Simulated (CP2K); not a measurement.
**CH6FNSi (SMILES NC(F)[SiH3]): PM3**

Aim: the vertical ionisation energy of CH6FNSi at PM3, from 2 runs. 

Program for the calculation: CP2K 2026.2.

3 further runs of the same task are left out: 1 that didn't finish, 2 set aside as unsound or not needed.

## 1. Starting point

The species is CH6FNSi (10 atoms), meant as a singlet with charge 0. As SMILES, `NC(F)[SiH3]`. The shape is that of a PBE0-D4/def2-TZVP optimisation. This is one conformer, not always the lowest.

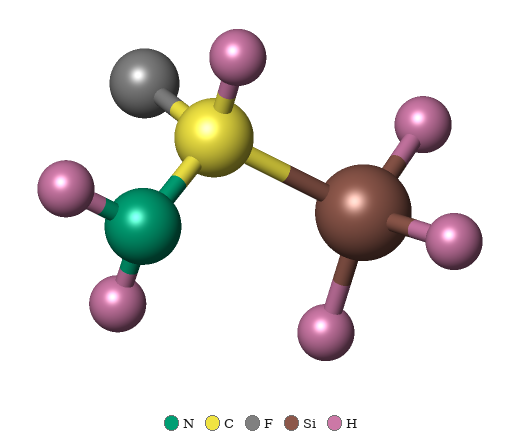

The structure, seen from a chosen angle (nitrogen teal, carbon yellow, fluorine grey, silicon brown, hydrogen pink).

## 2. A single-point energy at PM3

File run.inp:

```
&GLOBAL
  PROJECT run
  RUN_TYPE ENERGY
  PRINT_LEVEL MEDIUM
&END GLOBAL

&FORCE_EVAL
  METHOD Quickstep
  &DFT
    CHARGE 0
    MULTIPLICITY 1
    ! Quickstep
    &QS
      METHOD PM3
      EPS_DEFAULT 1.0E-10
      &SE
        &COULOMB
          CUTOFF [angstrom] 50
          RC_RANGE [angstrom] 0
        &END COULOMB
        &EXCHANGE
          CUTOFF [angstrom] 50
          RC_RANGE [angstrom] 0
        &END EXCHANGE
      &END SE
    &END QS
    ! cluster boundary conditions
    &POISSON
      PERIODIC NONE
      POISSON_SOLVER ANALYTIC
    &END POISSON
    &SCF
      SCF_GUESS ATOMIC
      EPS_SCF 1.0E-06
      MAX_SCF 30
      &OT ON
        MINIMIZER CG
        PRECONDITIONER FULL_ALL
      &END OT
      &OUTER_SCF
        EPS_SCF 1.0E-06
        MAX_SCF 5
      &END OUTER_SCF
    &END SCF
    &PRINT
      &MOMENTS
        PERIODIC F
        REFERENCE COM
        MAX_MOMENT 1
      &END MOMENTS
      &MO_CUBES
        NLUMO 1
        NHOMO -1
        WRITE_CUBE F
      &END MO_CUBES
      &HIRSHFELD OFF
      &END HIRSHFELD
    &END PRINT
  &END DFT
  ! structure
  &SUBSYS
    ! vacuum box
    &CELL
      ABC [angstrom] 12.6 13.8 13.4
      PERIODIC NONE
    &END CELL
    &COORD
      N     -0.709300     1.106200    -0.683700
      C      0.455500     0.478500    -0.215300
      F      1.309800     0.039200    -1.266300
      Si     0.043500    -1.040200     0.858700
      H     -1.314600     0.492200    -1.210300
      H     -0.533600     1.953500    -1.206700
      H      1.050900     1.206200     0.345400
      H     -0.942300    -1.872100     0.117600
      H     -0.551100    -0.588800     2.142400
      H      1.274200    -1.825900     1.121100
    &END COORD
    &TOPOLOGY
      &CENTER_COORDINATES
      &END CENTER_COORDINATES
    &END TOPOLOGY
  &END SUBSYS
&END FORCE_EVAL
```

The run is started by

```sh
OMP_NUM_THREADS=1 cp2k.psmp run.inp > run.out
```

What it wrote:

```text
CP2K| version string:                                       CP2K version 2026.2
[...]
 GLOBAL| Method name                                                        CP2K
[...]
 GLOBAL| Run type                                                         ENERGY
[...]
                             - Atoms:                                         10
[...]
                             - Spherical basis functions:                     22
[...]
 Number of electrons:                                                         26
[...]
     1 OT CG       0.15E+00    0.0     0.32124356       -28.7740321010 -2.88E+01
[...]
     4 OT CG       0.40E+00    0.0     0.00000066       -32.5457517573 -5.16E-10
  *** SCF run converged in     4 steps ***
  Core-core repulsion energy [eV]:                           1586.89993742197771
  Core Hamiltonian energy [eV]:                             -1430.85395251882710
  Two-electron integral energy [eV]:                        -2083.32185774278832
  Electronic energy [eV]:                                   -2472.51488139022103
  Total energy [eV]:                                         -885.61494396824344
  Atomic reference energy [eV]:                               883.97515710787764
  Heat of formation [kcal/mol]:                               -37.81438632361291
[...]
 SE_DIPOLE| Moment [Debye]          0.60867609      -0.16481696      -0.37054143
 SE_DIPOLE| Derivative [a.u.]       0.00000000       0.00000000       0.00000000
 *** WARNING in qs_scf_post_se.F:140 :: Printing of MO cube files not ***
 *** implemented for Semi-Empirical method.                           ***
 ENERGY| Total FORCE_EVAL ( QS ) energy [hartree]            -32.545751757305936
[...]
```

It took 1.5 s on 1 thread of Intel Xeon at 2.70GHz, shared host; peak memory 0.19 GiB.

## 3. The doublet cation

File molecule.inp:

```
&FORCE_EVAL
  METHOD QUICKSTEP
  &DFT
    CHARGE 1
    MULTIPLICITY 2
    UKS T
    &QS
      METHOD PM3
      EPS_DEFAULT 1.0E-10
      &SE
        &COULOMB
          CUTOFF [angstrom] 50
          RC_RANGE [angstrom] 0
        &END COULOMB
        &EXCHANGE
          CUTOFF [angstrom] 50
          RC_RANGE [angstrom] 0
        &END EXCHANGE
      &END SE
    &END QS
    &POISSON
      PERIODIC NONE
      POISSON_SOLVER ANALYTIC
    &END POISSON
    &SCF
      SCF_GUESS ATOMIC
      EPS_SCF 1.0E-06
      MAX_SCF 30
      &OT ON
        MINIMIZER CG
        PRECONDITIONER FULL_ALL
      &END OT
      &OUTER_SCF
        EPS_SCF 1.0E-06
        MAX_SCF 5
      &END OUTER_SCF
    &END SCF
    &PRINT
      &MOMENTS
        PERIODIC F
        REFERENCE COM
        MAX_MOMENT 1
      &END MOMENTS
      &MO_CUBES
        NLUMO 1
        NHOMO -1
        WRITE_CUBE F
      &END MO_CUBES
      &HIRSHFELD OFF
      &END HIRSHFELD
    &END PRINT
  &END DFT
  &SUBSYS
    &CELL
      ABC [angstrom] 12.6 13.8 13.4
      PERIODIC NONE
    &END CELL
    &COORD
      N     -0.709300     1.106200    -0.683700
      C      0.455500     0.478500    -0.215300
      F      1.309800     0.039200    -1.266300
      Si     0.043500    -1.040200     0.858700
      H     -1.314600     0.492200    -1.210300
      H     -0.533600     1.953500    -1.206700
      H      1.050900     1.206200     0.345400
      H     -0.942300    -1.872100     0.117600
      H     -0.551100    -0.588800     2.142400
      H      1.274200    -1.825900     1.121100
    &END COORD
    &TOPOLOGY
      &CENTER_COORDINATES
      &END CENTER_COORDINATES
    &END TOPOLOGY
  &END SUBSYS
&END FORCE_EVAL
&GLOBAL
  PROJECT_NAME molecule
  RUN_TYPE ENERGY
  PRINT_LEVEL MEDIUM
&END GLOBAL
```

The run is started by

```sh
OMP_NUM_THREADS=1 cp2k.psmp molecule.inp > molecule.out
```

What it wrote:

```text
CP2K| version string:                                       CP2K version 2026.2
[...]
 GLOBAL| Method name                                                        CP2K
[...]
 GLOBAL| Run type                                                         ENERGY
[...]
                             - Atoms:                                         10
[...]
                             - Spherical basis functions:                     22
[...]
 Number of electrons:                                                         13
[...]
     1 OT CG       0.15E+00    0.0     0.16415360       -28.3981062830 -2.84E+01
[...]
     9 OT CG       0.10E+01    0.0     0.00000096       -32.2064188132 -1.91E-09
  *** SCF run converged in     9 steps ***
  Core-core repulsion energy [eV]:                           1586.89993742197771
  Core Hamiltonian energy [eV]:                             -1383.60609798665519
  Two-electron integral energy [eV]:                        -2159.35012881440571
  Electronic energy [eV]:                                   -2463.28116239385827
  Total energy [eV]:                                         -876.38122497188033
  Atomic reference energy [eV]:                               883.97515710787764
  Heat of formation [kcal/mol]:                               175.12024912910550
[...]
 SE_DIPOLE| Moment [Debye]          4.14636911      -4.46705577       0.84526019
 SE_DIPOLE| Derivative [a.u.]       0.00000000       0.00000000       0.00000000
 *** WARNING in qs_scf_post_se.F:140 :: Printing of MO cube files not ***
 *** implemented for Semi-Empirical method.                           ***
 ENERGY| Total FORCE_EVAL ( QS ) energy [hartree]            -32.206418813232297
[...]
```

Run time: 2 s. Hardware: 1 thread of Intel Xeon at 2.70GHz, shared host; peak memory 0.19 GiB.

## 4. Results

At PM3:

```
                                          quantity           value
                     singlet CH6FNSi: total energy    -32.54575 Eh
                    singlet CH6FNSi: dipole moment          0.73 D
                singlet CH6FNSi: heat of formation  -37.8 kcal/mol
                      doublet cation: total energy    -32.20642 Eh
                 doublet cation: heat of formation  175.1 kcal/mol
vertical ionisation energy (to the doublet cation)        9.234 eV
```

**Reading.** Removing an electron at fixed nuclei costs 9.23 eV (891 kJ/mol).
